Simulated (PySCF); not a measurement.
# CHF$_{3}$···Cl (SMILES FC(F)F.[Cl-]) (charge −1): what the fields show

Input

```
{"job": {"kind": "inter", "xc": "wB97M-D3(BJ)", "basis": "def2-TZVPD", "pairs": false}, "charge": -1, "multiplicity": 1, "parts": [{"atoms": "0-4", "charge": 0, "multiplicity": 1}, {"atoms": "5-5", "charge": -1, "multiplicity": 1}]}
F      1.138142    -0.568456    -0.501490
C     -0.003545     0.052357    -0.149075
F     -0.800339    -0.883066     0.400964
F     -0.599294     0.449698    -1.289033
H      0.180941     0.905012     0.545325
Cl     0.539473     2.590510     1.904529
```

Launched as:

```sh
OMP_NUM_THREADS=1 python cluster_run.py task.json out
```

Geometry: PBE0-D3(BJ)/def2-SVPD.

Method: wB97M-D3(BJ)/def2-TZVPD, SCF density, gas phase (PySCF).

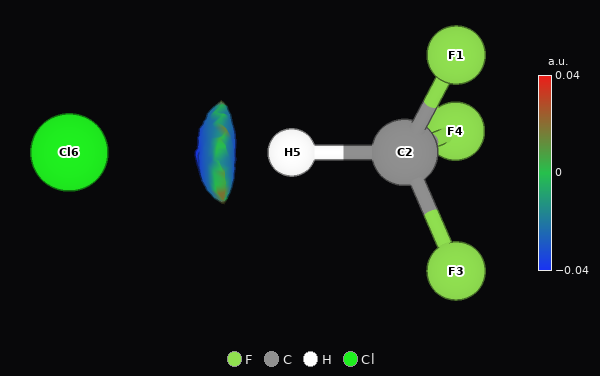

Figure 1. Non-covalent interaction (NCI) plot: the surface where the reduced density gradient is 0.6, for densities under 0.05 a.u., coloured by sign(λ₂)ρ; seen from one side.

Question: What holds or crowds the atoms apart from the covalent bonds?

Answer: H5···Cl6 (2.2 Å): an attractive contact (blue).

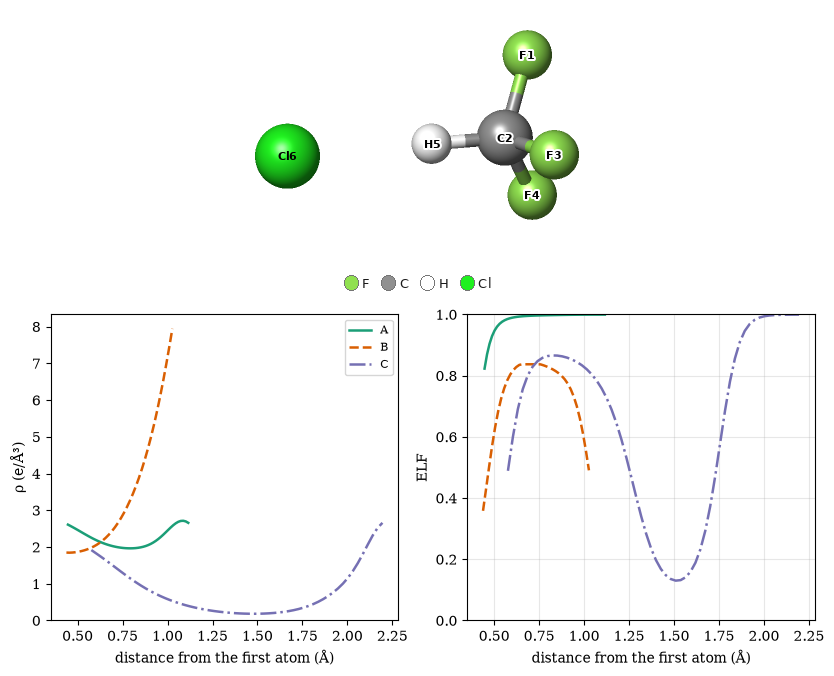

Figure 2. Total electron density and electron localisation function along straight lines between neighbouring atoms. The curves leave out the atomic cores. The structure is drawn too.

Question: Which curve belongs to which contact (Cl–H, C–F and C–H)? The first atom named is at distance zero.

Answer: Curve A: C–H (1.12 Å): ρ is about 2.3 e/Å³ halfway; the ELF is about 1 at the midpoint (a covalent bond by its length). Curve B: C–F (1.35 Å): ρ is about 2.3 e/Å³ halfway, with its minimum of 1.8 e/Å³ about 0.5 Å from C; the ELF peaks at about 0.85 between the atoms, as expected for a polar covalent bond. Curve C: Cl6···H5 (2.19 Å): the density falls to about 0.18 e/Å³ on the way; the ELF dips to about 0.15 between them.

Run time: the PySCF run behind this (6 atoms in its input) needed 76 s (wall time) on one thread of Arm Neoverse N1, with a peak memory of 0.88 GiB. The host was shared with other jobs, which can slow a run.
